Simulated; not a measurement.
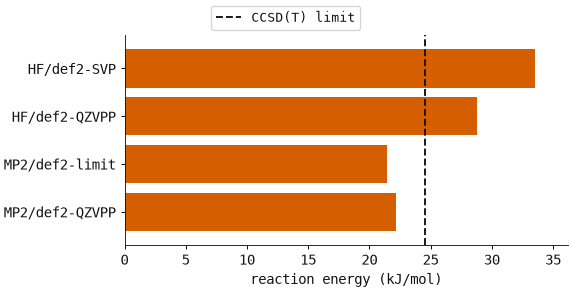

Electronic reaction energy of C₂H₇NSi (CC[Si]N) [singlet] + SiH₄Te ([SiH3][TeH]) → C₂H₈SiTe (CC[Te][SiH3]) + SiNH₃ (N[SiH]) [singlet] (SMILES in brackets) at several levels (functionals in def2-TZVPP unless a basis is named), isolated molecules at PBE0-D4 triple-zeta geometries, minima by their frequencies, no zero-point or thermal terms. The line is frozen-core CCSD(T) at the basis limit (MP2 extrapolated from triple and quadruple zeta, plus CCSD(T) less MP2 in a smaller set). The distance of HF/def2-SVP and MP2/def2-QZVPP to the limit includes basis error. Core potentials past Kr.

Which level comes closest to the line (CCSD(T) limit), and which misses most?

Closest MP2/def2-QZVPP (22.2 kJ/mol), against 24.5 kJ/mol; farthest HF/def2-SVP (33.5 kJ/mol).

What range do the values span, the line included?

From 21.4 kJ/mol (MP2/def2-limit) to 33.5 kJ/mol (HF/def2-SVP).

Note: outer-core shells are correlated without core-valence functions, which makes the correlated values less sure; spin-orbit coupling is left out, and with Te it can shift these values; one conformer of each flexible molecule.
